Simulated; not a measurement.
# RbH (model cell, started as zinc blende): from the cell to its phonons, part 3 of 3

Aim: the vibrations of RbH (model cell, started as zinc blende), their spectra, and whether the structure is stable.

DFT PBE, scalar-relativistic, plane waves, PAW; PAW set soft_1.

So far. Step 4 (Relaxing to small forces for the phonons): The forces vanish by symmetry and the pressure is 0.001 GPa, within the tolerances set. The cell now holds 35.84 Å³/atom. Step 5 (Linear response at the zone centre): Before it was imposed, the acoustic sum rule was missed by 2.5e-4 eV/Å² and the charge sum rule by 3.8e-5 e. Small misses are needed for a sound result but don't prove that mesh and cutoff are converged. The relaxed cell has a = 6.594 Å (conventional setting).

The structure was built from a prototype and need not be the compound's stable phase.

## (6) Response at finite wavevector (continued)

The partial phonon density of states has structure finer than the step of the table below, so its rows give means over 50 cm⁻¹, whole bins alone (the curve runs from -10 to 733 cm⁻¹). Peaks (cm⁻¹: height): H 480.9: 0.0689, 658.6: 0.0168; Rb 46.1: 0.0555, 74.2: 0.0497.

Phonopy on the run's constants, 15x15x15 mesh, Gaussian sigma 5.3 cm-1. Interpolated from a 4×4×4 q mesh. The partial phonon density of states by wavenumber; means over each step; values in 1/cm⁻¹/cell:

| wavenumber (cm⁻¹) | H | Rb |
| --- | --- | --- |
| 50 | 2.7e-4 | 0.0462 |
| 100 | 9.5e-6 | 0.00832 |
| 150 | 0 | 0 |
| 200 | 0 | 0 |
| 250 | 0 | 0 |
| 300 | 0 | 0 |
| 350 | 0 | 0 |
| 400 | 0 | 0 |
| 450 | 0.00293 | 2.9e-5 |
| 500 | 0.0301 | 2.3e-4 |
| 550 | 0.00667 | 1.9e-5 |
| 600 | 0.00177 | 0 |
| 650 | 0.0142 | 2.6e-5 |
| 700 | 0.00394 | 2.8e-5 |

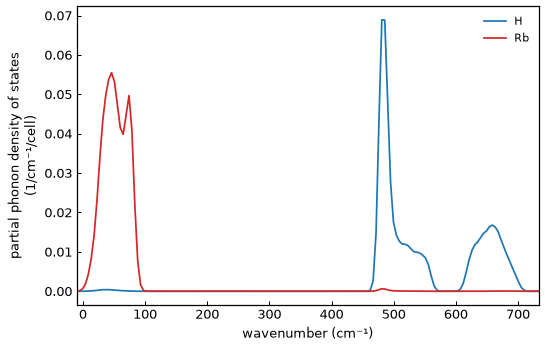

Partial phonon density of states, plotted against wavenumber.

Second derivatives of the energy by pair, one row for each kind of neighbour of each atom listed. Each entry sums the pair over the periodic images of the supercell that the q mesh stands for, and in a polar crystal it holds the long-range dipole part too. Force constants by pair, by row:

| atom | neighbour | distance (Å) | third of the trace (eV/Å²) | along the pair's line (eV/Å²) |
| --- | --- | --- | --- | --- |
| Rb1 | itself | 0 | 1.417 | – |
| Rb1 | H | 2.855 | -0.2925 | -0.5391 |
| Rb1 | Rb | 4.663 | -0.0274 | -0.1919 |
| Rb1 | H | 5.468 | 0.0051 | 0.0772 |
| Rb1 | Rb | 6.594 | -0.0054 | -0.0417 |
| Rb1 | H | 7.186 | 0.0094 | 0.0439 |
| H2 | itself | 0 | 1.135 | – |
| H2 | Rb | 2.855 | -0.2925 | -0.5391 |
| H2 | H | 4.663 | -0.0051 | -0.1253 |
| H2 | Rb | 5.468 | 0.0051 | 0.0772 |
| H2 | H | 6.594 | -0.0013 | -0.03 |
| H2 | Rb | 7.186 | 0.0094 | 0.0439 |

Harmonic thermodynamic functions per atom, from the density of states. Interpolated from a 4×4×4 q mesh. Thermodynamic functions, by row:

| T (K) | F_vib (meV/atom) | S (J/mol-atom/K) | C_V (J/mol-atom/K) |
| --- | --- | --- | --- |
| 0 | 56.01 | 0 | 0 |
| 50 | 53.92 | 9.683 | 10.27 |
| 100 | 46.69 | 17.51 | 12.22 |
| 200 | 23.21 | 27.17 | 16.3 |
| 300 | -8.86 | 34.46 | 19.61 |
| 400 | -47.74 | 40.38 | 21.5 |
| 500 | -92.22 | 45.31 | 22.58 |
| 600 | -141.4 | 49.49 | 23.24 |
| 700 | -194.6 | 53.1 | 23.66 |
| 800 | -251.3 | 56.28 | 23.95 |
| 900 | -311.2 | 59.12 | 24.14 |
| 1000 | -373.8 | 61.67 | 24.29 |

Harmonic mean-square displacement, third of the trace. Interpolated from a 4×4×4 q mesh. Mean square displacements, by row:

| T (K) | Rb1 U_eq (Å²) | H2 U_eq (Å²) |
| --- | --- | --- |
| 0 | 0.00456 | 0.03347 |
| 100 | 0.02092 | 0.04634 |
| 300 | 0.06153 | 0.08213 |
| 600 | 0.1228 | 0.1467 |

Symmetry leaves 8 wavevectors to solve. The lowest mode among them, the acoustic zeros apart, lies at q = (0, 0, 0.25) and is real, 19.7 cm⁻¹.

## (7) Another isotope

An isotope changes the mass and not the force constants, so no new electronic calculation is needed; the shifts show which modes move this element.

The same force constants with the mass of H changed from 1.008 to 2.014 u (phonopy, no LO-TO term). Both lists are sorted by frequency; levels can cross, so a row need not hold one and the same mode. Modes under 3 cm⁻¹ are left out. Isotope shifts, by row:

| q | rank | natural mass (cm⁻¹) | changed mass (cm⁻¹) |
| --- | --- | --- | --- |
| 0 0 0 | 4 | 477.8 | 340 |
| 0 0 0 | 5 | 477.8 | 340 |
| 0 0 0 | 6 | 477.8 | 340 |
| 0 0 0.25 | 1 | 19.72 | 19.61 |
| 0 0 0.25 | 2 | 19.72 | 19.61 |
| 0 0 0.25 | 3 | 57.4 | 57.2 |
| 0 0 0.25 | 4 | 478.3 | 340.2 |
| 0 0 0.25 | 5 | 478.3 | 340.2 |
| 0 0 0.25 | 6 | 684.6 | 486 |
| 0 0 -0.5 | 1 | 28.03 | 27.89 |
| 0 0 -0.5 | 2 | 28.03 | 27.89 |
| 0 0 -0.5 | 3 | 85.93 | 85.92 |
| 0 0 -0.5 | 4 | 478.9 | 340.5 |
| 0 0 -0.5 | 5 | 478.9 | 340.5 |
| 0 0 -0.5 | 6 | 663.4 | 469.3 |
| 0 0.25 0.25 | 1 | 34.97 | 34.81 |
| 0 0.25 0.25 | 2 | 34.97 | 34.81 |
| 0 0.25 0.25 | 3 | 52.45 | 52.27 |
| 0 0.25 0.25 | 4 | 484.1 | 344 |
| 0 0.25 0.25 | 5 | 484.1 | 344 |
| 0 0.25 0.25 | 6 | 689.1 | 489.2 |

A mode of this element alone would shift by -29.26 %. The highest zone-centre frequency without the field goes from 477.8 to 340.0 cm⁻¹ (-28.8 %). The product of the frequency ratios over all optical modes at Γ is 0.360; the product rule, (m/m′)^(3k/2) (M′/M)^(3/2) with k = 1 such atoms and M the mass of the cell, gives 0.360.

## (8) Summary of results

```yaml
space_group_after_relaxation_within_0p01_a: F-43m
volume_per_atom: 35.8 Å³
gap_on_the_k_mesh: 3.40 eV
highest_optical_mode_at_the_zone_centre_no_lo_to_term: 478 cm⁻¹
top_of_the_zone_centre_spectrum_with_the_field: 704 cm⁻¹
lowest_optical_zone_centre_mode: 478 cm⁻¹
mean_high_frequency_dielectric_constant: 2.37
mean_static_dielectric_constant: 5.15
largest_born_charge_third_of_the_trace: 0.959 e
lowest_mode_on_the_q_mesh_acoustic_modes_at_gamma_apart: 19.7 cm⁻¹
highest_frequency_on_the_path_or_at_a_solved_wavevector: 704 cm⁻¹
zero_point_energy_per_atom: 56.0 meV
heat_capacity_at_300_k: 19.6 J/(mol atoms K)
vibrational_entropy_at_300_k: 34.5 J/(mol atoms K)
debye_temperature_second_moment: 734 K
imaginary_modes_on_the_4x4x4_q_mesh: none
```

**Reading.** The structure is a minimum as far as tested: no mode is imaginary at the 8 irreducible wavevectors of the 4×4×4 mesh, and the softest away from the acoustic zeros lies at 20 cm⁻¹. Without the field, the optical modes at Γ form one degenerate level at 478 cm⁻¹. The highest mode in this list at Γ, 477.8 cm⁻¹, is mostly motion of H (99 % of the kinetic energy). With the macroscopic field of the longitudinal modes the top of the zone-centre spectrum lies at 704 cm⁻¹, against 478 cm⁻¹ without it. Lattice motion raises the mean dielectric constant from 2.373 to 5.151. The strongest infrared line is at 478 cm⁻¹. Averaged over orientations, the strongest Raman line at 532 nm and 300 K is at 478 cm⁻¹, among the modes without the field; their longitudinal partners can be Raman active too. On the path and the mesh, the widest gap between branches runs from 86 to 478 cm⁻¹. The program warns that the interpolation holds no quadrupole term, so branches close to Γ can be off in this crystal. The starting cell was built on a prototype and not taken from a measurement, so the phase need not exist. These are harmonic frequencies at zero temperature: anharmonic shifts, linewidths and thermal expansion are left out.

Cost of the run (DFPT phonons, PBE, RbH, 2 atoms, k-mesh 8×8×8, cutoff 420 eV, q-mesh 4×4×4): 39 s of wall time on 4 threads of Intel Xeon Platinum 8488C (Sapphire Rapids), shared host.

[Logs are printed without paths, hosts, clocks, repeated set-up lines and the standing remarks that a program may print on its own settings, such as how far it seeks lower states.]

[Hosts, paths, dates, database ids (printed as entryN), source tags and the programs' standing remarks are cut or masked in the printed files.]
